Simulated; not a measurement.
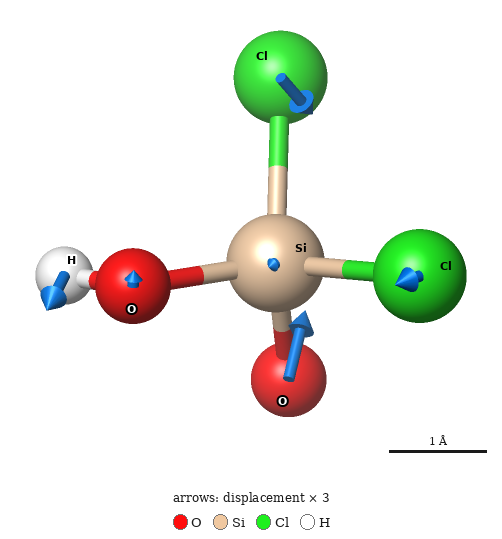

A relaxation of SiHO2Cl2 (multiplicity 2) (coarse preliminary run). The starting structure is drawn; blue arrows show the displacements, magnified 3 times. The two geometries are superimposed by the best rigid fit.

A ball-and-stick model, seen at a tilt.

The start comes from a force field.

Theory: UKS PBE-D4/def2-SVP.

The input:
```yaml
crystal:
  periodic: [false, false, false]
  atoms:
    - {symbol: O, position_ang: [-1.237300, -0.026900, 1.301200]}
    - {symbol: Si, position_ang: [-0.303700, 0.043800, -0.115900]}
    - {symbol: O, position_ang: [1.070300, -0.904600, 0.134900]}
    - {symbol: Cl, position_ang: [-1.299900, -0.719900, -1.739100]}
    - {symbol: Cl, position_ang: [0.263100, 2.013200, -0.552000]}
    - {symbol: H, position_ang: [1.549500, -0.469600, 0.924700]}
basis:
  gaussian: {orbitals: def2-SVP}
magnetization: {spin_polarized: true, initial_magnetization: 1}
hamiltonian: {xc: pbe, dispersion: d4}
relax: {f_tol: 0.03, max_steps: 200}
```

### What did the optimiser do to the structure, and how much energy did it gain?

Over 10 accepted moves (11 points after the start) the energy falls by 3.74 kcal/mol. The largest force component goes from 1.5 to 0.0064 eV/Å. The line search rejected the trial step at point 6 of the run, counted from 0. O1 moves most after the best rigid fit: 0.27 Å. Largest moves by element: O 0.27 Å, Cl 0.23 Å, H 0.21 Å, Si 0.04 Å. Among the contacts that change: O3–H6 1.021 → 0.975 Å, O1–Si2 1.698 → 1.654 Å, Si2–O3 1.688 → 1.655 Å, Si2–Cl5 2.095 → 2.082 Å. Among the angles between lasting bonds that change: O1–Si2–Cl5 111.2° → 95.0°, Si2–O3–H6 104.9° → 114.3°, O1–Si2–O3 107.5° → 116.3°.

Cost: the run behind this (6 atoms in its input) needed 20 s of wall time on 4 threads (processor not recorded). The program was a development build.
